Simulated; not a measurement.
## Run report: K, single-point calculation

K (1 atom in the cell), computed with DFT, PBEsol, all-electron PAW with datasets made for the crystal, scalar-relativistic, no spin polarisation.

Its volume is 0.52 times that of the source entry. It belongs to a series of runs on one base structure; here: volume scaled by 0.52, crystal datasets. Figures and captions count atoms from 1; the log counts them from 0 in places.

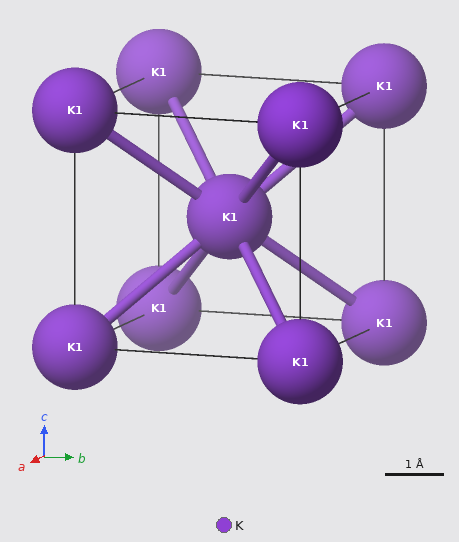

Figure 1. The structure as given in the input (ball-and-stick view of the cell 2 times as large as that of the calculation, set on its symmetry axes, seen slightly off an axis; atoms are numbered from 1 in the order of the input). An atom can appear more than once, as a periodic image. Near neighbours in the periodic cell (some may lie outside the picture): K has 8 K at 3.64 Å.

**Results in brief**

| quantity | value |
| --- | --- |
| outcome | converged |
| space group (tolerance 0.01 Å) | Im-3m (229) |
| electrons in bands (core shells apart) | 9 |
| free energy | −16362.3679 eV |
| Fermi energy | 6.117 eV |
| pressure | 7.97 GPa |
| largest force (length of the vector) | under 0.001 eV/Å |
| hardware | 1 thread of Arm Neoverse V1, 112 GiB of memory available, shared host |
| wall time | 3.6 s |
| peak memory | 0.29 GiB |

The cell is under a pressure of 8.0 GPa at this level, so it is not at its equilibrium volume.

**Input**
```yaml
crystal:
  lattice:
    - [-2.1008303594, 2.1008303594, 2.1008303594]
    - [2.1008303594, -2.1008303594, 2.1008303594]
    - [2.1008303594, 2.1008303594, -2.1008303594]
  atoms:
    - { symbol: K, position: [0.0, 0.0, 0.0] }
kpoints:
  mp_grid: { grid: [12, 12, 12] }
scf:
  occupations: { method: fermi_dirac, width: 0.05 }
hamiltonian:
  xc: pbesol
  pseudopotentials: { kind: all_electron, datasets: crystal }
output:
  forces: true
  stress: true
  eigenvalues: true
```

Run as:
```bash
dft run input.yaml --threads 1 --pin off --max-ram 2048MiB --backend cpu --events-out ev --progress --plain --runs-dir out
```

**Log**
```
hamiltonian.pseudopotentials.datasets: crystal makes datasets for this crystal and solves the spheres of its atoms anew in each pass: cutoff 220.0 eV, the density's 880.0 eV; recipe ae9e2129b715.33, for an error of 0.50 meV an atom under PBE, 0.5 meV for the cell; an energy difference from a run of another recipe may be off by several times the error for the cell, under r2SCAN by more, where some 0.1 meV an atom stays at smaller errors; K in spheres of 1.376 Å, 9 of its electrons in bands
Engine: dft, aarch64-unknown-linux-gnu
Pseudopotentials: kind: all_electron
Pseudopotential: K, paw, valence charge 9, recommended cutoff 220 eV (normal), crystal/all_electron/pbesol/scalar/gaussian/K, Koelling and Harmon's equation, gaussian nucleus
Functional definition: PBEsol
  exchange = pbesol_x
  correlation = pbesol_c
Crystal: 1 atoms, lattice volume = 37.088 Å³
Basis set: ecut = 220 eV, 249 PW (Γ), exchange–correlation on 36×36×36 points (8 copies of the dense FFT grid, shifted against one another)
Bands: 9, of which v1, the nominal top of the filled ones, is band 5 counted from 1 (4 counted from 0)
Symmetry: 48 space group operations
Space group: Im-3m (ITA 229), of the structure as read, at distance tolerance 3.3e-5 Å
k-points: 72 of 1728
Non-local potential: K, projectors of the file, l = 0: 2, l = 1: 2, l = 2: 2
PAW form: soft (Blöchl's): semilocal exchange-correlation on the pseudo side does not see the compensation charge
PAW one-centre angular grid: K, 110 points (default); XC on its mesh's 1971 points in the sphere
Initial density: superposition of atomic densities (neutral atoms: chi_scale 0, normalization atom)
Initial wavefunctions: pseudopotential atomic-orbital guess
Functional: x = pbesol(κ = 0.804, μ = 0.12345679012345678), c = pbesol(β = 0.046)
iter 1 solved again at ethr=5.99e-4 eV; its pass at ethr=1.00e-1 eV (dr2=5.39e-2 eV) is discarded
SCF iter   1: F=—  HF=-16362.388826 eV  |F-HF|=—  |Δ(HF+E_count)|=         —  Δρ=8.77e-3  dr2=5.29e-2  ethr=5.99e-4  ⟨swp⟩=3.4  Hψ=4211  notcnv=0
preconditioner: auto → Kerker (q_TF=auto, 2.155 Å⁻¹)  [metal: Δε(μ)=0.038 eV  Ē_g=17.147 eV  σ=0.050 eV  W_gap=0.18  n_scr=12 (ndim 8)  ℏωp=16.1 eV  f_vac=0.000  D(μ)=1.15/eV (n_scr^D=12)]
SCF iter   2: F=—  HF=-16362.372004 eV  |F-HF|=—  |Δ(HF+E_count)|=   1.68e-2  Δρ=5.24e-3  dr2=2.03e-2  ethr=5.88e-4  ⟨swp⟩=2.5  Hψ=1343  notcnv=0
iter 3 solved again at ethr=1.65e-5 eV; its pass at ethr=2.25e-4 eV (dr2=1.48e-3 eV) is discarded
SCF iter   3: F=—  HF=-16362.367544 eV  |F-HF|=—  |Δ(HF+E_count)|=   4.46e-3  Δρ=1.88e-3  dr2=1.47e-3  ethr=1.65e-5  ⟨swp⟩=2.0  Hψ=3135  notcnv=0
SCF iter   4: F=—  HF=-16362.367791 eV  |F-HF|=—  |Δ(HF+E_count)|=   2.46e-4  Δρ=9.76e-4  dr2=4.01e-4  ethr=1.63e-5  ⟨swp⟩=2.0  Hψ=986  notcnv=0
SCF iter   5: F=—  HF=-16362.367893 eV  |F-HF|=—  |Δ(HF+E_count)|=   1.02e-4  Δρ=1.07e-4  dr2=2.71e-6  ethr=4.45e-6  ⟨swp⟩=2.0  Hψ=1035  notcnv=0
SCF iter   6: F=—  HF=-16362.367896 eV  |F-HF|=—  |Δ(HF+E_count)|=   3.84e-6  Δρ=4.80e-5  dr2=5.41e-7  ethr=3.01e-8  ⟨swp⟩=3.1  Hψ=1248  notcnv=0
SCF iter   7: F=—  HF=-16362.367897 eV  |F-HF|=—  |Δ(HF+E_count)|=   5.90e-7  Δρ=1.32e-5  dr2=4.73e-8  ethr=6.01e-9  ⟨swp⟩=2.9  Hψ=1180  notcnv=0
SCF iter   8: F=-16362.367897 eV  HF=-16362.367897 eV  |F-HF|=9.33e-10  |Δ(HF+E_count)|=   1.13e-8  Δρ=1.58e-6  dr2=8.06e-10  ethr=5.25e-10  ⟨swp⟩=3.0  Hψ=1196  notcnv=0
SCF 1 converged in 8 iterations: F = -16362.367897 eV  dr2 = 8.06e-10
  Residual-converged pass: ⟨swp⟩=3.0  Hψ=887  notcnv=0  max |occ|·‖R‖ = 3.7e-6 eV (tolerance 3.7e-6 eV)  dr2=7.94e-10  dr2_onsite=1.91e-10  max |Δocc| = 1.1e-9
  greatest PAW one-centre occupation: 0.986 electrons in one spin orbital (limit 2), on the K atom at site 0 (counted from 0), in its partial waves of l = 0
SCF converged after 8 iterations
Free energy (F): -16362.367897 eV
Harris-Foulkes:  -16362.367897 eV  (|F-HF|=9.33e-10)
Internal energy: -16362.359063 eV  (E = F + TS)
E sigma→0 (E₀):  -16362.363480 eV
Entropy (-TS):   -0.008834 eV (-8.834 meV/atom)
Past the cutoff: the bands carry plane waves up to 1.75 times it, of which those up to 1.5 times it add -0.000422 eV an atom, each by itself; the spheres take 0.000156 eV an atom off the energy for waves past 1.75 times it
By the cutoff:   a pressure is off by up to 0.005 GPa (1.2 times the spheres' own share and the shells' term, over an atom's volume, and 0.004 GPa: a bound that held against runs at twice the plane waves)
Past the cutoffs: a stress includes 0.0010 GPa for waves and charges beyond them, in addition to the slope of what the spheres take
In the spheres:  the bands' charges fall short by 2.9e-6 e at most (sound up to 1e-3)
Fermi energy:    6.116899 eV
--- Per-component energies (eV) ---
  E_band       = -103.224153
  E_kinetic    = 110.573747
  E_local      = -450.012871  (includes V_loc(G=0)·N_el)
  E_nonlocal   = 23.257896
  E_hartree    = 214.471855
  E_xc         = -52.999458
  E_vxc        = -69.060041  (∫ρ·V_xc dr)
  E_paw        = -16527.884437  (= ΣΔE_a)
  E_vpaw       = -972.281833  (= ΣTr[D̂ρ^β])
  E_ewald      = -505.121388
  E_smearing   = -0.008834  (= −TS)
  E_closure    = 825.355594  (closes the sum)
  Σ components = -16362.367897   (vs F -16362.367897, Δ=-1.82e-12)
  The terms above E_closure are by the made datasets' own strengths, without shells solved beside the bands.
--- Forces (eV/Å), atoms counted from 1 ---
  atom   1  K     -0.00000000    -0.00000000    -0.00000000
  max |Σ_I F_I| component: 1.41e-32 eV/Å
--- Stress (GPa, compression-positive) ---
        7.971911      -0.000000       0.000000
        0.000000       7.971911      -0.000000
       -0.000000      -0.000000       7.971911
  P = ⅓ Tr σ = 7.9719 GPa (79.719 kbar)
--- Band table (eV; the first three rows and the last of 72) ---
  k-point 0: bands = ["-25.9019", "-9.1864", "-9.1864", "-9.1864", "2.8685", "10.7409", "10.7409"]
  k-point 1: bands = ["-25.8964", "-9.2304", "-9.1985", "-9.1869", "3.0307", "10.5776", "10.6054"]
  k-point 2: bands = ["-25.8814", "-9.3479", "-9.2316", "-9.1884", "3.4933", "10.0403", "10.1893"]
  k-point 71: bands = ["-25.7626", "-9.5808", "-9.5808", "-9.5808", "6.8808", "6.8808", "12.0934"]
```
